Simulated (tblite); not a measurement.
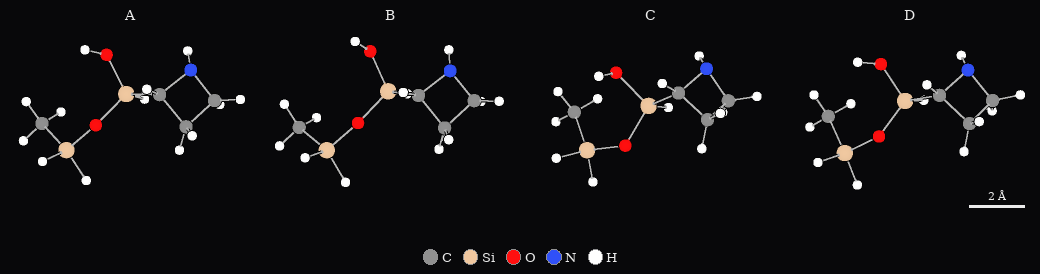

4 geometries from one relaxation of C$_{4}$H$_{13}$NO$_{2}$Si$_{2}$, in shuffled order. A ball-and-stick model, seen from a free direction.

Level of theory: tblite, GFN2-xTB geometry optimisation, gas phase. 

Order the frames from highest to lowest energy.

Answer. C, D, A, B. They are steps 0, 27, 52, 118, at +1.252 eV, +0.174 eV, +0.034 eV relative to the last. The atom that moves furthest after the best rigid fit is an H atom (1.44 Å). By element the largest moves are H 1.44 Å, O 0.96 Å, C 0.82 Å, Si 0.55 Å, N 0.45 Å. Some distances before and after: O–Si 1.721 → 1.620 Å, C–Si 1.837 → 1.895 Å, O–Si 1.678 → 1.626 Å, C–C 1.495 → 1.539 Å. Bond angles that change, for instance: Si–O–Si 115.0° → 154.7°, Si–O–H 108.2° → 121.9°, O–Si–H 109.1° → 100.8°. Among other motions, torsion angles change about O–Si by about 40°, O–Si by about 30°. Over 118 geometry steps the energy falls by 1.252 eV. Cost: 2.5 s on 1 thread of Intel(R) Xeon(R) Processor @ 2.70GHz, on a shared host.
